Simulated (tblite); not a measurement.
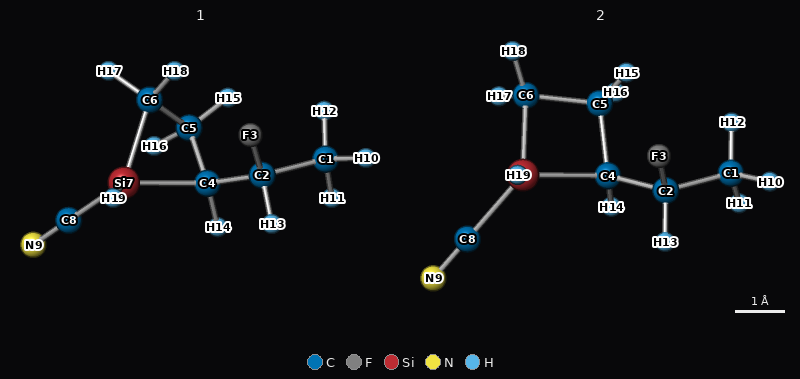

Two geometries of C$_{6}$H$_{10}$FNSi, drawn at one scale. One is the start of a relaxation, the other its converged end. Style: ball-and-stick. Shown at a tilt.

These are results of tblite, GFN2-xTB geometry optimisation, gas phase, not measurements. 

**Which geometry has the lower energy?**

Structure 2 is the relaxed one. The energy falls by 29.8 kcal/mol in 142 geometry steps. The largest move after the best rigid fit is that of H16, 1.68 Å. Largest moves by element: H 1.68 Å, N 1.11 Å, C 0.71 Å, F 0.47 Å, Si 0.17 Å. Among the contacts that change: C4–Si7 1.840 → 1.924 Å, C6–Si7 1.835 → 1.910 Å, Si7–C8 1.804 → 1.867 Å, C4–C5 1.484 → 1.546 Å. Bond angles that change, for instance: C4–C5–C6 90.1° → 100.0°, C4–C5–H15 119.0° → 110.1°, C8–Si7–H19 116.1° → 108.3°. Among other motions, torsion angles change about C4–C5 by about 60°, C5–C6 by about 60°, C6–Si7 by about 40°.

Run time: the GFN2-xTB geometry optimisation behind this (19 atoms in its input) took 2 s on one thread of Arm Neoverse N1, with a peak memory of 0.18 GiB. The host was shared with other jobs.
